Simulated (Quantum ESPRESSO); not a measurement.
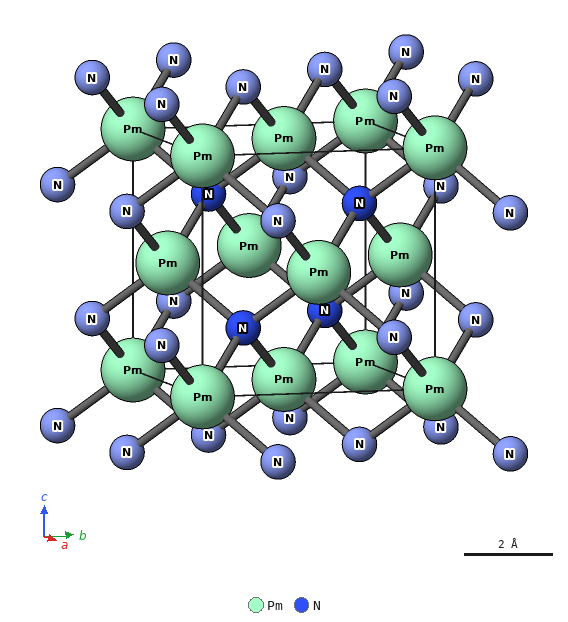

Fig. 1: The input geometry (ball-and-stick view of the cell 4 times as large as that of the calculation, set on its symmetry axes, seen slightly off an axis; neighbours outside the cell are drawn fainter).

Projected density-of-states run, with input and output: PmN (part 1 of 3)

The run: projected density-of-states run of PmN (2 atoms in the cell). Method and program: Kohn-Sham DFT of a periodic cell, PBE, DFT+U, SSSP 1.3 efficiency PBE, spin-polarised (Quantum ESPRESSO 7.5).

The structure was built on a prototype by a generator; it need not be a known phase.

### Input
```
&CONTROL
  calculation = 'scf'
  prefix = 'pwscf'
  outdir = './tmp'
  pseudo_dir = './pseudo'
  tprnfor = .true.
  disk_io = 'low'
/
&SYSTEM
  ibrav = 0
  nat = 2
  ntyp = 2
  ecutwfc = 60
  ecutrho = 480
  nbnd = 19
  occupations = 'smearing'
  smearing = 'gaussian'
  degauss = 0.00367493
  nspin = 2
  starting_magnetization(1) = 0.2667
  starting_magnetization(2) = 0
  tot_magnetization = 4
  nosym = .true.
/
&ELECTRONS
  conv_thr = 5d-07
  electron_maxstep = 100
  mixing_beta = 0.3
  mixing_ndim = 12
  startingpot = 'file'
  mixing_fixed_ns = 12
/
ATOMIC_SPECIES
Pm   144.9128 Pm.paw.z_15.atompaw.wentzcovitch.v1.2.upf
N     14.0070 N.pbe-n-radius_5.UPF
CELL_PARAMETERS angstrom
   0.0000000000    2.7642955000    2.7642955000
   2.7642955000    0.0000000000    2.7642955000
   2.7642955000    2.7642955000    0.0000000000
ATOMIC_POSITIONS crystal
Pm     0.0000000000    0.0000000000    0.0000000000
N      0.2500000000    0.2500000000    0.2500000000
K_POINTS automatic
4 4 4 0 0 0
HUBBARD {atomic}
U Pm-4f 7.0
J0 Pm-4f 0.5
```

### File pp_density.in
```
&INPUTPP
  prefix = 'pwscf'
  outdir = './tmp'
  filplot = 'density.dat'
  plot_num = 0
/
&PLOT
  nfile = 1
  filepp(1) = 'density.dat'
  iflag = 3
  output_format = 6
  fileout = 'density.cube'
/
```

### File pp_potential.in
```
&INPUTPP
  prefix = 'pwscf'
  outdir = './tmp'
  filplot = 'potential.dat'
  plot_num = 11
/
&PLOT
  nfile = 1
  filepp(1) = 'potential.dat'
  iflag = 3
  output_format = 6
  fileout = 'potential.cube'
/
```

### File pp_spin.in
```
&INPUTPP
  prefix = 'pwscf'
  outdir = './tmp'
  filplot = 'spin.dat'
  plot_num = 6
/
&PLOT
  nfile = 1
  filepp(1) = 'spin.dat'
  iflag = 3
  output_format = 6
  fileout = 'spin.cube'
/
```

### File nscf.in
```
&CONTROL
  calculation = 'nscf'
  prefix = 'pwscf'
  outdir = './tmp'
  pseudo_dir = './pseudo'
  disk_io = 'low'
/
&SYSTEM
  ibrav = 0
  nat = 2
  ntyp = 2
  ecutwfc = 60
  ecutrho = 480
  nbnd = 19
  occupations = 'tetrahedra_opt'
  nspin = 2
  starting_magnetization(1) = 0.2667
  starting_magnetization(2) = 0
  nosym = .true.
/
&ELECTRONS
  conv_thr = 1d-08
  electron_maxstep = 100
  mixing_beta = 0.3
  mixing_ndim = 12
  startingpot = 'file'
  mixing_fixed_ns = 12
/
ATOMIC_SPECIES
Pm   144.9128 Pm.paw.z_15.atompaw.wentzcovitch.v1.2.upf
N     14.0070 N.pbe-n-radius_5.UPF
CELL_PARAMETERS angstrom
   0.0000000000    2.7642955000    2.7642955000
   2.7642955000    0.0000000000    2.7642955000
   2.7642955000    2.7642955000    0.0000000000
ATOMIC_POSITIONS crystal
Pm     0.0000000000    0.0000000000    0.0000000000
N      0.2500000000    0.2500000000    0.2500000000
K_POINTS automatic
6 6 6 0 0 0
HUBBARD {atomic}
U Pm-4f 7.0
J0 Pm-4f 0.5
```

### File projwfc.in
```
&PROJWFC
  prefix = 'pwscf'
  outdir = './tmp'
  filpdos = 'p'
  Emin = -15
  Emax = 10
  DeltaE = 0.05
/
```

### File start.in
```
&CONTROL
  calculation = 'scf'
  prefix = 'pwscf'
  outdir = './tmp'
  pseudo_dir = './pseudo'
  disk_io = 'nowf'
/
&SYSTEM
  ibrav = 0
  nat = 2
  ntyp = 2
  ecutwfc = 60
  ecutrho = 480
  nbnd = 19
  occupations = 'smearing'
  smearing = 'gaussian'
  degauss = 0.00367493
  nspin = 2
  starting_magnetization(1) = 0.2667
  starting_magnetization(2) = 0
  tot_magnetization = 4
  nosym = .true.
/
&ELECTRONS
  conv_thr = 5d-07
  electron_maxstep = 1
  mixing_beta = 0.3
  mixing_ndim = 12
  scf_must_converge = .false.
/
ATOMIC_SPECIES
Pm   144.9128 Pm.paw.z_15.atompaw.wentzcovitch.v1.2.upf
N     14.0070 N.pbe-n-radius_5.UPF
CELL_PARAMETERS angstrom
   0.0000000000    2.7642955000    2.7642955000
   2.7642955000    0.0000000000    2.7642955000
   2.7642955000    2.7642955000    0.0000000000
ATOMIC_POSITIONS crystal
Pm     0.0000000000    0.0000000000    0.0000000000
N      0.2500000000    0.2500000000    0.2500000000
K_POINTS automatic
4 4 4 0 0 0
HUBBARD {atomic}
U Pm-4f 7.0
J0 Pm-4f 0.5
```

Run on 1 thread of Intel Xeon @ 2.50GHz (Skylake/Cascade Lake), 16 GiB of memory available, shared host.

Run as:
```bash
OMP_NUM_THREADS=1 pw.x -in start.in > start.out
cp occup.txt tmp/pwscf.save/occup.txt
OMP_NUM_THREADS=1 pw.x -in pw.in > pw.out
OMP_NUM_THREADS=1 pp.x -in pp_density.in > pp_density.out
OMP_NUM_THREADS=1 pp.x -in pp_potential.in > pp_potential.out
OMP_NUM_THREADS=1 pp.x -in pp_spin.in > pp_spin.out
OMP_NUM_THREADS=1 pw.x -in nscf.in > nscf.out
OMP_NUM_THREADS=1 projwfc.x -in projwfc.in > projwfc.out
```

### Output
```
This program is part of the open-source Quantum ESPRESSO suite
     for quantum simulation of materials; please cite
         "P. Giannozzi et al., J. Phys.:Condens. Matter 21 395502 (2009);
         "P. Giannozzi et al., J. Phys.:Condens. Matter 29 465901 (2017);
         "P. Giannozzi et al., J. Chem. Phys. 152 154105 (2020);
          URL
     in publications or presentations arising from this work. More details at

     file Pm.paw.z_15.atompaw.wentzcovitch.v1.2.upf: wavefunction(s)  6S 0P 5D 0D 4F 0F renormalized

     G-vector sticks info
     --------------------
     sticks:   dense  smooth     PW     G-vecs:    dense   smooth      PW
     Sum        1801     913    271                50629    17933    2975

     Using Slab Decomposition

     bravais-lattice index     =            0
     lattice parameter (alat)  =       7.3875  a.u.
     unit-cell volume          =     285.0887 (a.u.)^3
     number of atoms/cell      =            2
     number of atomic types    =            2
     number of electrons       =        20.00 (up:  12.00, down:   8.00)
     number of Kohn-Sham states=           19
     kinetic-energy cutoff     =      60.0000  Ry
     charge density cutoff     =     480.0000  Ry
     scf convergence threshold =      5.0E-07
     mixing beta               =       0.3000
     number of iterations used =           12  plain     mixing
     Exchange-correlation= PBE
                           (   1   4   3   4   0   0   0)
     Hubbard projectors: atomic
     Hubbard parameters of DFT+U (Dudarev formulation) in eV:
     U(Pm-4f) =  7.0000
     J0(Pm-4f) =  0.5000

     Internal variables: lda_plus_u =T, lda_plus_u_kind = 0

     Internal variables: orbital_resolved =F, hub_pot_fix =F, apply_U = F

     celldm(1)=   7.387514  celldm(2)=   0.000000  celldm(3)=   0.000000
     celldm(4)=   0.000000  celldm(5)=   0.000000  celldm(6)=   0.000000

     crystal axes: (cart. coord. in units of alat)
               a(1) = (   0.000000   0.707107   0.707107 )
               a(2) = (   0.707107   0.000000   0.707107 )
               a(3) = (   0.707107   0.707107   0.000000 )

     reciprocal axes: (cart. coord. in units 2 pi/alat)
               b(1) = ( -0.707107  0.707107  0.707107 )
               b(2) = (  0.707107 -0.707107  0.707107 )
               b(3) = (  0.707107  0.707107 -0.707107 )

     PseudoPot. # 1 for Pm read from file:
     Pm.paw.z_15.atompaw.wentzcovitch.v1.2.upf
     Pseudo is Projector augmented-wave + core cor, Zval = 15.0
     Generated using ATOMPAW code
     Shape of augmentation charge: BESSEL
     Using radial grid of 1106 points,  8 beta functions with:
                l(1) =   0
                l(2) =   0
                l(3) =   1
                l(4) =   1
                l(5) =   2
                l(6) =   2
                l(7) =   3
                l(8) =   3
     Q(r) pseudized with 0 coefficients

     PseudoPot. # 2 for N  read from file:
     N.pbe-n-radius_5.UPF
     Pseudo is Ultrasoft + core correction, Zval =  5.0
     Generated using "atomic" code by A. Dal Corso  v.5.1
     Using radial grid of 1085 points,  4 beta functions with:
                l(1) =   0
                l(2) =   0
                l(3) =   1
                l(4) =   1
     Q(r) pseudized with 0 coefficients

     atomic species   valence    mass     pseudopotential
     Pm               15.00   144.91280     Pm( 1.00)
     N                 5.00    14.00700     N ( 1.00)

     Starting magnetic structure
     atomic species   magnetization
     Pm              0.267
     N               0.000

     No symmetry found

   Cartesian axes

     site n.     atom                  positions (alat units)
         1        Pm     tau(   1) = (   0.0000000   0.0000000   0.0000000  )
         2        N      tau(   2) = (   0.3535534   0.3535534   0.3535534  )

     number of k points=    36  Gaussian smearing, width (Ry)=  0.0037
                       cart. coord. in units 2pi/alat
        k(    1) = (   0.0000000   0.0000000   0.0000000), wk =   0.0156250
        k(    2) = (   0.1767767   0.1767767  -0.1767767), wk =   0.0312500
        k(    3) = (  -0.3535534  -0.3535534   0.3535534), wk =   0.0156250
        k(    4) = (   0.1767767  -0.1767767   0.1767767), wk =   0.0312500
        k(    5) = (   0.3535534   0.0000000   0.0000000), wk =   0.0312500
        k(    6) = (  -0.1767767  -0.5303301   0.5303301), wk =   0.0312500
        k(    7) = (   0.0000000  -0.3535534   0.3535534), wk =   0.0312500
        k(    8) = (  -0.3535534   0.3535534  -0.3535534), wk =   0.0156250
        k(    9) = (  -0.1767767   0.5303301  -0.5303301), wk =   0.0312500
        k(   10) = (  -0.7071068   0.0000000   0.0000000), wk =   0.0156250
        k(   11) = (  -0.1767767   0.1767767   0.1767767), wk =   0.0312500
        k(   12) = (   0.0000000   0.3535534   0.0000000), wk =   0.0312500
        k(   13) = (  -0.5303301  -0.1767767   0.5303301), wk =   0.0312500
        k(   14) = (  -0.3535534   0.0000000   0.3535534), wk =   0.0312500
        k(   15) = (   0.0000000   0.0000000   0.3535534), wk =   0.0312500
        k(   16) = (   0.1767767   0.1767767   0.1767767), wk =   0.0312500
        k(   17) = (  -0.3535534  -0.3535534   0.7071068), wk =   0.0312500
        k(   18) = (  -0.1767767  -0.1767767   0.5303301), wk =   0.0312500
        k(   19) = (  -0.5303301   0.5303301  -0.1767767), wk =   0.0312500
        k(   20) = (  -0.3535534   0.7071068  -0.3535534), wk =   0.0312500
        k(   21) = (  -0.8838835   0.1767767   0.1767767), wk =   0.0312500
        k(   22) = (  -0.7071068   0.3535534   0.0000000), wk =   0.0312500
        k(   23) = (  -0.3535534   0.3535534   0.0000000), wk =   0.0312500
        k(   24) = (  -0.1767767   0.5303301  -0.1767767), wk =   0.0312500
        k(   25) = (  -0.7071068   0.0000000   0.3535534), wk =   0.0312500
        k(   26) = (  -0.5303301   0.1767767   0.1767767), wk =   0.0312500
        k(   27) = (   0.3535534  -0.3535534  -0.3535534), wk =   0.0156250
        k(   28) = (   0.5303301  -0.1767767  -0.5303301), wk =   0.0312500
        k(   29) = (   0.0000000  -0.7071068   0.0000000), wk =   0.0156250
        k(   30) = (   0.5303301  -0.5303301  -0.1767767), wk =   0.0312500
        k(   31) = (   0.7071068  -0.3535534  -0.3535534), wk =   0.0312500
        k(   32) = (   0.1767767  -0.8838835   0.1767767), wk =   0.0312500
        k(   33) = (   0.3535534  -0.7071068   0.0000000), wk =   0.0312500
        k(   34) = (   0.0000000   0.0000000  -0.7071068), wk =   0.0156250
        k(   35) = (   0.1767767   0.1767767  -0.8838835), wk =   0.0312500
        k(   36) = (  -0.3535534  -0.3535534  -0.3535534), wk =   0.0156250

     Dense  grid:    50629 G-vectors     FFT dimensions: (  54,  54,  54)

     Smooth grid:    17933 G-vectors     FFT dimensions: (  40,  40,  40)

     Generating pointlists ...
     new r_m :   0.2526 (alat units)  1.8661 (a.u.) for type    1
     new r_m :   0.2526 (alat units)  1.8661 (a.u.) for type    2

     The initial density is read from file :
     ./tmp/pwscf.save/charge-density

     Number of Hubbard iterations with fixed ns = 12

     STARTING HUBBARD OCCUPATIONS:

     =================== HUBBARD OCCUPATIONS ===================
     ------------------------ ATOM    1 ------------------------
     Tr[ns(  1)] (up, down, total) =   4.00010  0.00000  4.00010
     Atomic magnetic moment for atom   1 =   4.00010
     SPIN  1
     eigenvalues:
      -0.000  0.000  0.000  1.000  1.000  1.000  1.000
     eigenvectors (columns):
      -0.381  0.349 -0.466 -0.409  0.064  0.577 -0.110
       0.183 -0.283  0.089 -0.461  0.330 -0.139 -0.734
      -0.436 -0.225  0.151 -0.190 -0.798 -0.118 -0.222
      -0.265 -0.381 -0.744  0.267  0.118 -0.378 -0.052
       0.181  0.558 -0.136  0.490 -0.227 -0.067 -0.584
      -0.478 -0.283  0.347  0.507  0.290  0.418 -0.235
       0.547 -0.458 -0.245  0.128 -0.317  0.558 -0.045
     occupation matrix ns (before diag.):
       0.516  0.210 -0.017 -0.314 -0.189  0.078  0.255
       0.210  0.879  0.003  0.007  0.137 -0.023 -0.208
      -0.017  0.003  0.736 -0.089  0.225 -0.325  0.173
      -0.314  0.007 -0.089  0.231  0.160  0.024 -0.212
      -0.189  0.137  0.225  0.160  0.637  0.292  0.124
       0.078 -0.023 -0.325  0.024  0.292  0.571  0.217
       0.255 -0.208  0.173 -0.212  0.124  0.217  0.430
     SPIN  2
     eigenvalues:
       0.000  0.000  0.000  0.000  0.000  0.000  0.000
     eigenvectors (columns):
       1.000  0.000  0.000  0.000  0.000  0.000  0.000
       0.000  1.000  0.000  0.000  0.000  0.000  0.000
       0.000  0.000  1.000  0.000  0.000  0.000  0.000
       0.000  0.000  0.000  1.000  0.000  0.000  0.000
       0.000  0.000  0.000  0.000  1.000  0.000  0.000
       0.000  0.000  0.000  0.000  0.000  1.000  0.000
       0.000  0.000  0.000  0.000  0.000  0.000  1.000
     occupation matrix ns (before diag.):
       0.000  0.000  0.000  0.000  0.000  0.000  0.000
       0.000  0.000  0.000  0.000  0.000  0.000  0.000
       0.000  0.000  0.000  0.000  0.000  0.000  0.000
       0.000  0.000  0.000  0.000  0.000  0.000  0.000
       0.000  0.000  0.000  0.000  0.000  0.000  0.000
       0.000  0.000  0.000  0.000  0.000  0.000  0.000
       0.000  0.000  0.000  0.000  0.000  0.000  0.000

     Number of occupied Hubbard levels =    4.0001

     Atomic wfc used for Hubbard projectors are NOT orthogonalized

     Starting wfcs are   36 randomized atomic wfcs

     Self-consistent Calculation

     iteration #  1     ecut=    60.00 Ry     beta= 0.30
     Davidson diagonalization with overlap
     c_bands:  1 eigenvalues not converged
     c_bands:  1 eigenvalues not converged
     c_bands:  1 eigenvalues not converged
     c_bands:  1 eigenvalues not converged
     c_bands:  2 eigenvalues not converged
     c_bands:  1 eigenvalues not converged
     c_bands:  1 eigenvalues not converged
     c_bands:  1 eigenvalues not converged
     c_bands:  1 eigenvalues not converged
     c_bands:  1 eigenvalues not converged
     c_bands:  1 eigenvalues not converged
     c_bands:  1 eigenvalues not converged
     c_bands:  1 eigenvalues not converged
     c_bands:  1 eigenvalues not converged
     c_bands:  1 eigenvalues not converged
     c_bands:  1 eigenvalues not converged
     c_bands:  1 eigenvalues not converged
     c_bands:  1 eigenvalues not converged
     c_bands:  1 eigenvalues not converged
     c_bands:  1 eigenvalues not converged
     c_bands:  2 eigenvalues not converged
     c_bands:  1 eigenvalues not converged
     c_bands:  1 eigenvalues not converged
     c_bands:  1 eigenvalues not converged
     c_bands:  1 eigenvalues not converged
     c_bands:  1 eigenvalues not converged
     c_bands:  1 eigenvalues not converged
     c_bands:  1 eigenvalues not converged
     c_bands:  1 eigenvalues not converged
     c_bands:  1 eigenvalues not converged
     c_bands:  2 eigenvalues not converged
     c_bands:  1 eigenvalues not converged
     c_bands:  1 eigenvalues not converged
     c_bands:  1 eigenvalues not converged
     c_bands:  1 eigenvalues not converged
     c_bands:  2 eigenvalues not converged
     ethr =  1.00E-05,  avg # of iterations = 17.7

     =================== HUBBARD OCCUPATIONS ===================
     ------------------------ ATOM    1 ------------------------
     Tr[ns(  1)] (up, down, total) =   6.57987  2.00643  8.58630
     Atomic magnetic moment for atom   1 =   4.57343
     SPIN  1
     eigenvalues:
       0.588  0.996  0.998  0.999  0.999  1.000  1.000
     eigenvectors (columns):
       0.136  0.155  0.784 -0.048  0.206  0.538 -0.092
      -0.112 -0.132 -0.124 -0.290 -0.289  0.462  0.758
       0.356 -0.320  0.043  0.826  0.010  0.060  0.288
      -0.261 -0.465  0.579 -0.110 -0.259 -0.527  0.155
      -0.119  0.627  0.140  0.299 -0.692 -0.062  0.003
       0.558 -0.357 -0.062 -0.242 -0.554  0.176 -0.401
      -0.670 -0.344 -0.100  0.266 -0.142  0.427 -0.388
     occupation matrix ns (before diag.):
       0.991  0.006 -0.020  0.014  0.006 -0.031  0.038
       0.006  0.994  0.016 -0.012 -0.005  0.025 -0.031
      -0.020  0.016  0.947  0.038  0.018 -0.082  0.097
       0.014 -0.012  0.038  0.970 -0.012  0.059 -0.072
       0.006 -0.005  0.018 -0.012  0.992  0.028 -0.032
      -0.031  0.025 -0.082  0.059  0.028  0.871  0.153
       0.038 -0.031  0.097 -0.072 -0.032  0.153  0.815
     SPIN  2
     eigenvalues:
       0.001  0.002  0.002  0.003  0.010  0.994  0.996
     eigenvectors (columns):
       0.132  0.101  0.549 -0.081  0.241  0.210 -0.749
       0.609 -0.394 -0.022  0.607  0.035  0.314  0.072
       0.417 -0.044 -0.095  0.023  0.066 -0.871 -0.228
      -0.265 -0.125 -0.742  0.140  0.286  0.116 -0.498
       0.030 -0.003 -0.109  0.034 -0.923  0.051 -0.362
       0.545  0.679 -0.336 -0.254  0.040  0.247  0.050
      -0.264  0.597  0.112  0.735 -0.003 -0.148 -0.006
     occupation matrix ns (before diag.):
       0.604  0.012 -0.012  0.396  0.278  0.014 -0.027
       0.012  0.105 -0.287  0.001 -0.010  0.080 -0.046
      -0.012 -0.287  0.805  0.013  0.037 -0.225  0.129
       0.396  0.001  0.013  0.262  0.183  0.004 -0.014
       0.278 -0.010  0.037  0.183  0.141 -0.006 -0.006
       0.014  0.080 -0.225  0.004 -0.006  0.065 -0.037
      -0.027 -0.046  0.129 -0.014 -0.006 -0.037  0.024

     Number of occupied Hubbard levels =    8.5863

     RESET ns to initial values (iter <= mixing_fixed_ns)

     total energy              =    -580.56728479 Ry
     estimated scf accuracy    <      21.02715172 Ry

     total magnetization       =     4.00 Bohr mag/cell
     absolute magnetization    =     4.83 Bohr mag/cell

     iteration #  2     ecut=    60.00 Ry     beta= 0.30
     Davidson diagonalization with overlap
     ethr =  1.00E-02,  avg # of iterations =  5.4

     RESET ns to initial values (iter <= mixing_fixed_ns)

     total energy              =    -588.56518513 Ry
     estimated scf accuracy    <      19.02636790 Ry

     total magnetization       =     4.00 Bohr mag/cell
     absolute magnetization    =     4.00 Bohr mag/cell
```

Timing: the Quantum ESPRESSO run behind this (2 atoms in its input) took 6.6 min on one thread of Intel Xeon Platinum 8259CL (Skylake/Cascade Lake). The machine was shared, so the time is rough.
